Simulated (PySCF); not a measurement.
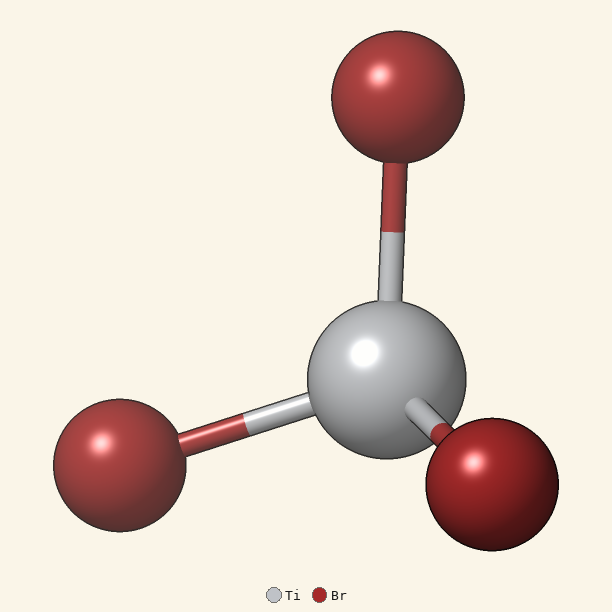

Charge +1, singlet. The geometry was computed by an optimisation with PBE0/def2-SVP. Method: RKS-based PBE0, Ti def2-SVP, Br def2-SVP; non-relativistic; density fitting (PySCF 2.14.0).

What is the mean static polarisability?

Answer. 79.6 bohr³.

Estimate the ideal-gas entropy at 298 K (rigid rotor, harmonic).

Answer. 358.9 J/(mol K).

Estimate the HOMO energy (Kohn–Sham orbital).

Answer. −13.71 eV.

Estimate the harmonic zero-point energy.

Answer. 8.8 kJ/mol.

The search tried a few shapes and spins; others may lie lower.

Run time: the PySCF run behind this (4 atoms in its input) took 76 s (wall time) on 4 threads (processor not recorded).
